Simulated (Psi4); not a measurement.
**Run report: BSiH$_{4}$O$_{2}$F (charge −1), single-point calculation**

The run: single-point calculation of BSiH$_{4}$O$_{2}$F, charge −1, multiplicity 2. Method and program: PBE0/def2-SVPD, UKS (Psi4 1.11).

The geometry was optimised with PBE0/def2-SVPD.

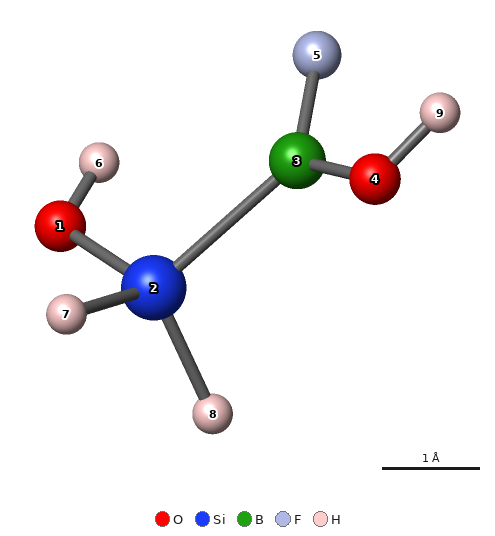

**Figure 1.** The structure (ball-and-stick view, seen at a tilt; atoms are numbered from 1 in the order of the input).

## The input (calc.py)
```python
import psi4

psi4.set_memory(1600000000)
psi4.set_num_threads(1)
psi4.core.set_output_file('bfh4o2si.out', False)

with open('bfh4o2si.xyz') as f:
    atoms = ''.join(f.readlines()[2:])
mol = psi4.geometry('-1 2\n' + atoms + 'symmetry c1')

options = {'reference': 'uks'}
psi4.set_options(options)

energy_value = psi4.energy("pbe0/def2-SVPD", molecule=mol)
print(f'total energy {energy_value:.8f} hartree = {energy_value * 27.211386:.5f} eV')
```

## File bfh4o2si.xyz
```
9
BFH4O2Si
O      1.115088     0.620924     1.753138
Si     0.843081    -0.454229     0.486896
B     -0.692809     0.198515    -0.681035
O     -1.000497    -0.386850    -1.852591
F     -1.443081     1.240640    -0.267072
H      0.377420     1.169088     2.028823
H      2.118306    -0.549263    -0.280670
H      0.523220    -1.819014     1.014682
H     -1.756421     0.006339    -2.305960
```

Run on 1 thread of Intel Xeon @ 2.50GHz (Skylake/Cascade Lake), 96 GiB of memory available, shared host.

Run as:
```bash
python calc.py
```

## Output
```
=> Loading Basis Set <=

    Name: DEF2-SVPD
    Role: ORBITAL
    Keyword: BASIS

         ---------------------------------------------------------
                                   SCF
                              UKS Reference
                        1 Threads,   1525 MiB Core
         ---------------------------------------------------------

  ==> Geometry <==

    Molecular point group: c1
    Full point group: C1

    Geometry (in Angstrom), charge = -1, multiplicity = 2:

       Center              X                  Y                   Z               Mass
    ------------   -----------------  -----------------  -----------------  -----------------
         O            1.203928165951     0.455087687294     1.753990100569    15.994914619570
         SI           0.931921165951    -0.620065312706     0.487748100569    27.976926534650
         B           -0.603968834049     0.032678687294    -0.680182899431    11.009305360000
         O           -0.911656834049    -0.552686312706    -1.851738899431    15.994914619570
         F           -1.354240834049     1.074803687294    -0.266219899431    18.998403162730
         H            0.466260165951     1.003251687294     2.029675100569     1.007825032230
         H            2.207146165951    -0.715099312706    -0.279817899431     1.007825032230
         H            0.612060165951    -1.984850312706     1.015534100569     1.007825032230
         H           -1.667580834049    -0.159497312706    -2.305107899431     1.007825032230

  Running in c1 symmetry.

  Rotational constants: A =      0.22889  B =      0.07957  C =      0.06046 [cm^-1]
  Rotational constants: A =   6861.82618  B =   2385.48843  C =   1812.65645 [MHz]
  Nuclear repulsion =  214.374338518046187

  Charge       = -1
  Multiplicity = 2
  Electrons    = 49
  Nalpha       = 25
  Nbeta        = 24

  ==> Algorithm <==

  SCF Algorithm Type is DF.
  DIIS enabled.
  MOM disabled.
  Fractional occupation disabled.
  Guess Type is SAD.
  Energy threshold   = 1.00e-06
  Density threshold  = 1.00e-06
  Integral threshold = 1.00e-12

  ==> Primary Basis <==

  Basis Set: DEF2-SVPD
    Blend: DEF2-SVPD
    Number of shells: 61
    Number of basis functions: 145
    Number of Cartesian functions: 155
    Spherical Harmonics?: true
    Max angular momentum: 2

  ==> DFT Potential <==

   => LibXC <=

    Version 7.1.2

   => Composite Functional: PBE0 <=

    PBE0 Hyb-GGA Exchange-Correlation Functional

    Deriv               =              1
    GGA                 =           TRUE
    Meta                =          FALSE

    Exchange Hybrid     =           TRUE
    MP2 Hybrid          =          FALSE

   => Exchange Functionals <=

    0.7500   Perdew, Burke & Ernzerhof

   => Exact (HF) Exchange <=

    0.2500               HF

   => Correlation Functionals <=

    1.0000   Perdew, Burke & Ernzerhof

   => LibXC Density Thresholds  <==

    XC_HYB_GGA_XC_PBEH:  1.00E-15

   => Molecular Quadrature <=

    Radial Scheme          =       TREUTLER
    Pruning Scheme         =           NONE
    Nuclear Scheme         =       TREUTLER

    Blocking Scheme        =         OCTREE
    BS radius alpha        =              1
    Pruning alpha          =              1
    Radial Points          =             75
    Spherical Points       =            302
    Total Points           =         195575
    Total Blocks           =           1505
    Max Points             =            256
    Max Functions          =            142
    Weights Tolerance      =       1.00E-15

   => Loading Basis Set <=

    Name: (DEF2-SVPD AUX)
    Role: JKFIT
    Keyword: DF_BASIS_SCF

  ==> Integral Setup <==

  DFHelper Memory: AOs need 0.084 GiB; user supplied 0.441 GiB.
  SCF_SUBTYPE=INCORE selected. In-core MEM_DF algorithm will be used.
  Using in-core AOs.

  ==> MemDFJK: Density-Fitted J/K Matrices <==

    J tasked:                   Yes
    K tasked:                   Yes
    wK tasked:                   No
    Memory [MiB]:               452
    Algorithm:                 Core
    Schwarz Cutoff:           1E-12
    Mask sparsity (%):       2.1879
    Fitting Condition:        1E-10

   => Auxiliary Basis Set <=

  Basis Set: (DEF2-SVPD AUX)
    Blend: DEF2-UNIVERSAL-JKFIT
    Number of shells: 162
    Number of basis functions: 506
    Number of Cartesian functions: 603
    Spherical Harmonics?: true
    Max angular momentum: 4

  Cached 100.0% of DFT collocation blocks in 0.676 [GiB].

  Minimum eigenvalue in the overlap matrix is 2.2417230060E-04.
  Reciprocal condition number of the overlap matrix is 2.5389743793E-05.
    Using symmetric orthogonalization.

  ==> Pre-Iterations <==

  SCF Guess: Superposition of Atomic Densities via on-the-fly atomic UHF (no occupation information).

   -------------------------
    Irrep   Nso     Nmo
   -------------------------
     A        145     145
   -------------------------
    Total     145     145
   -------------------------

  ==> Iterations <==

                           Total Energy        Delta E     RMS |[F,P]|

   @DF-UKS iter SAD:  -565.73968401083800   -5.65740e+02   0.00000e+00
   @DF-UKS iter   1:  -566.02559499922995   -2.85911e-01   6.79432e-03 DIIS/ADIIS
   @DF-UKS iter   2:  -565.20863469464837    8.16960e-01   1.16654e-02 DIIS/ADIIS
   @DF-UKS iter   3:  -566.44393462838116   -1.23530e+00   6.76661e-04 DIIS/ADIIS
   @DF-UKS iter   4:  -566.44550326550291   -1.56864e-03   7.16505e-04 DIIS/ADIIS
   @DF-UKS iter   5:  -566.44959890677910   -4.09564e-03   1.25093e-04 DIIS/ADIIS
   @DF-UKS iter   6:  -566.45034470038331   -7.45794e-04   1.03686e-04 DIIS/ADIIS
   @DF-UKS iter   7:  -566.45060090325751   -2.56203e-04   8.95435e-05 DIIS
   @DF-UKS iter   8:  -566.45132450242852   -7.23599e-04   1.02689e-04 DIIS/ADIIS
   @DF-UKS iter   9:  -566.45197996286174   -6.55460e-04   1.03601e-04 DIIS/ADIIS
   @DF-UKS iter  10:  -566.45222772746365   -2.47765e-04   1.02172e-04 DIIS/ADIIS
   @DF-UKS iter  11:  -566.45431041229222   -2.08268e-03   1.06965e-04 DIIS/ADIIS
   @DF-UKS iter  12:  -566.45434033565937   -2.99234e-05   4.20548e-05 DIIS
   @DF-UKS iter  13:  -566.45455902470712   -2.18689e-04   2.17351e-05 DIIS
   @DF-UKS iter  14:  -566.45471056327813   -1.51539e-04   4.19033e-05 DIIS
   @DF-UKS iter  15:  -566.45479705671369   -8.64934e-05   2.12581e-05 DIIS
   @DF-UKS iter  16:  -566.45490815749440   -1.11101e-04   2.35995e-05 DIIS
   @DF-UKS iter  17:  -566.45493343511794   -2.52776e-05   1.91582e-05 DIIS
   @DF-UKS iter  18:  -566.45493813651774   -4.70140e-06   2.69925e-05 DIIS
   @DF-UKS iter  19:  -566.45494626024743   -8.12373e-06   1.24054e-05 DIIS
   @DF-UKS iter  20:  -566.45496418149708   -1.79212e-05   9.10886e-06 DIIS
   @DF-UKS iter  21:  -566.45497224203052   -8.06053e-06   6.93668e-06 DIIS
   @DF-UKS iter  22:  -566.45497753273935   -5.29071e-06   7.92566e-06 DIIS
   @DF-UKS iter  23:  -566.45497975415685   -2.22142e-06   1.58729e-06 DIIS
   @DF-UKS iter  24:  -566.45498354724759   -3.79309e-06   1.26775e-06 DIIS
   @DF-UKS iter  25:  -566.45498454943640   -1.00219e-06   2.60381e-06 DIIS
   @DF-UKS iter  26:  -566.45498484422217   -2.94786e-07   8.01442e-07 DIIS
  Energy and wave function converged.

  ==> Post-Iterations <==

   Electrons on quadrature grid:
      Nalpha   =   24.9999829951 ; deviation = -1.700e-05
      Nbeta    =   24.0000056642 ; deviation = 5.664e-06
      Ntotal   =   48.9999886593 ; deviation = -1.134e-05

   @Spin Contamination Metric:   3.143604839E-04
   @S^2 Expected:                7.500000000E-01
   @S^2 Observed:                7.503143605E-01
   @S   Expected:                5.000000000E-01
   @S   Observed:                5.000000000E-01

    Orbital Energies [Eh]
    ---------------------

    Alpha Occupied:

       1A    -66.121534     2A    -24.636569     3A    -19.097593
       4A    -19.080300     5A     -6.717496     6A     -5.206663
       7A     -3.545610     8A     -3.543656     9A     -3.542912
      10A     -1.075532    11A     -0.911192    12A     -0.876373
      13A     -0.464446    14A     -0.434463    15A     -0.410966
      16A     -0.359956    17A     -0.332936    18A     -0.319002
      19A     -0.259348    20A     -0.253509    21A     -0.247987
      22A     -0.237645    23A     -0.186033    24A     -0.163234
      25A      0.076029

    Alpha Virtual:

      26A      0.118061    27A      0.122854    28A      0.156184
      29A      0.169676    30A      0.177180    31A      0.194421
      32A      0.196344    33A      0.220122    34A      0.226206
      35A      0.239174    36A      0.246856    37A      0.258919
      38A      0.279680    39A      0.288378    40A      0.294303
      41A      0.296349    42A      0.302783    43A      0.316137
      44A      0.330341    45A      0.341243    46A      0.360715
      47A      0.372409    48A      0.383234    49A      0.391048
      50A      0.396055    51A      0.402852    52A      0.409095
      53A      0.421845    54A      0.435922    55A      0.455912
      56A      0.460577    57A      0.467182    58A      0.484049
      59A      0.491933    60A      0.508171    61A      0.520803
      62A      0.536131    63A      0.549043    64A      0.557033
      65A      0.566713    66A      0.577798    67A      0.585838
      68A      0.596590    69A      0.597895    70A      0.624482
      71A      0.646180    72A      0.662706    73A      0.676037
      74A      0.693941    75A      0.712227    76A      0.721231
      77A      0.738528    78A      0.747840    79A      0.763990
      80A      0.769870    81A      0.781099    82A      0.796274
      83A      0.828273    84A      0.836686    85A      0.852446
      86A      0.862433    87A      0.889945    88A      0.933565
      89A      0.960869    90A      0.977421    91A      0.998661
      92A      1.026220    93A      1.058087    94A      1.081534
      95A      1.092206    96A      1.138366    97A      1.170460
      98A      1.188312    99A      1.197647   100A      1.283175
     101A      1.340735   102A      1.371977   103A      1.454698
     104A      1.482476   105A      1.527467   106A      1.570654
     107A      1.618123   108A      1.652102   109A      1.709818
     110A      1.758192   111A      1.771489   112A      1.779856
     113A      1.836781   114A      1.859528   115A      1.889924
     116A      1.942100   117A      1.979220   118A      1.997524
     119A      2.002047   120A      2.034097   121A      2.042427
     122A      2.043730   123A      2.129064   124A      2.204998
     125A      2.228188   126A      2.280321   127A      2.333740
     128A      2.420993   129A      2.475710   130A      2.492385
     131A      3.011573   132A      3.078256   133A      3.097508
     134A      3.176224   135A      3.180824   136A      3.223985
     137A      3.319830   138A      3.503656   139A      3.520951
     140A      3.573744   141A      3.576063   142A      3.738731
     143A      3.965879   144A      4.029645   145A      4.081438

    Beta Occupied:

       1A    -66.121244     2A    -24.636275     3A    -19.096629
       4A    -19.079936     5A     -6.717439     6A     -5.206245
       7A     -3.544842     8A     -3.543416     9A     -3.542633
      10A     -1.074825    11A     -0.908800    12A     -0.875382
      13A     -0.461933    14A     -0.432708    15A     -0.410235
      16A     -0.358628    17A     -0.331732    18A     -0.317299
      19A     -0.258496    20A     -0.252429    21A     -0.247276
      22A     -0.236493    23A     -0.185213    24A     -0.161802

    Beta Virtual:

      25A      0.122040    26A      0.125779    27A      0.132400
      28A      0.164973    29A      0.179472    30A      0.186601
      31A      0.204559    32A      0.207563    33A      0.229931
      34A      0.233442    35A      0.246664    36A      0.252653
      37A      0.266786    38A      0.285067    39A      0.294015
      40A      0.300946    41A      0.304564    42A      0.308251
      43A      0.325916    44A      0.335110    45A      0.347928
      46A      0.365062    47A      0.379700    48A      0.389790
      49A      0.396768    50A      0.401310    51A      0.406927
      52A      0.415444    53A      0.426190    54A      0.441057
      55A      0.461585    56A      0.466447    57A      0.473979
      58A      0.489523    59A      0.499623    60A      0.513795
      61A      0.525439    62A      0.543837    63A      0.554660
      64A      0.561991    65A      0.571795    66A      0.581653
      67A      0.590486    68A      0.601340    69A      0.603479
      70A      0.631076    71A      0.651309    72A      0.666880
      73A      0.679212    74A      0.697626    75A      0.716498
      76A      0.725927    77A      0.743069    78A      0.751619
      79A      0.768080    80A      0.773979    81A      0.786291
      82A      0.800545    83A      0.831889    84A      0.840059
      85A      0.856274    86A      0.865941    87A      0.893233
      88A      0.936924    89A      0.964053    90A      0.980466
      91A      1.003337    92A      1.030141    93A      1.060540
      94A      1.084578    95A      1.096809    96A      1.141961
      97A      1.173202    98A      1.190919    99A      1.200905
     100A      1.286247   101A      1.343555   102A      1.373820
     103A      1.456595   104A      1.483670   105A      1.529063
     106A      1.571846   107A      1.619560   108A      1.654390
     109A      1.711552   110A      1.759359   111A      1.773361
     112A      1.781701   113A      1.837758   114A      1.861510
     115A      1.891400   116A      1.943760   117A      1.980820
     118A      1.999185   119A      2.005263   120A      2.036156
     121A      2.043998   122A      2.045169   123A      2.130176
     124A      2.207431   125A      2.230757   126A      2.281283
     127A      2.335193   128A      2.422233   129A      2.479741
     130A      2.497945   131A      3.011991   132A      3.079307
     133A      3.098175   134A      3.177961   135A      3.182229
     136A      3.225486   137A      3.320696   138A      3.504059
     139A      3.521751   140A      3.574481   141A      3.576679
     142A      3.739583   143A      3.967289   144A      4.031574
     145A      4.083444

    Final Occupation by Irrep:
              A
    DOCC [    24 ]
    SOCC [     1 ]
    NA   [    25 ]
    NB   [    24 ]

  @DF-UKS Final Energy:  -566.45498484422217

   => Energetics <=

    Nuclear Repulsion Energy =            214.3743385180461871
    One-Electron Energy =               -1216.7171664288030115
    Two-Electron Energy =                 476.6592596937476856
    DFT Exchange-Correlation Energy =     -40.7714166272130143
    Empirical Dispersion Energy =           0.0000000000000000
    VV10 Nonlocal Energy =                  0.0000000000000000
    Total Energy =                       -566.4549848442221673

  UHF NO Occupations:
  HONO-2 :   23  A 1.9999777
  HONO-1 :   24  A 1.9999199
  HONO-0 :   25  A 1.0000000
  LUNO+0 :   26  A 0.0000801
  LUNO+1 :   27  A 0.0000223
  LUNO+2 :   28  A 0.0000209
  LUNO+3 :   29  A 0.0000086

Computation Completed

Properties will be evaluated at   0.000000,   0.000000,   0.000000 [a0]

Properties computed using the SCF density matrix

 Multipole Moments:

 ------------------------------------------------------------------------------------
     Multipole            Electronic (a.u.)      Nuclear  (a.u.)        Total (a.u.)
 ------------------------------------------------------------------------------------

 L = 1.  Multiply by 2.5417464519 to convert [e a0] to [Debye]
 Dipole X            :         -2.5625249            3.3919468            0.8294219
 Dipole Y            :          2.4406830           -2.7991984           -0.3585154
 Dipole Z            :         -0.4946472            1.3414652            0.8468181
 Magnitude           :                                                    1.2383759

 ------------------------------------------------------------------------------------

	total time  =         48 seconds =       0.80 minutes
```

## Standard output
```
total energy -566.45498484 hartree = -15414.02524 eV
```

## Key numbers

- outcome: converged
- total energy: −566.454985 hartree
- basis functions: 145
- ⟨S²⟩: 0.750
- wall time: 49 s
- peak memory: 0.99 GiB

## Notes

Further notes kept with the run: unbound anion.
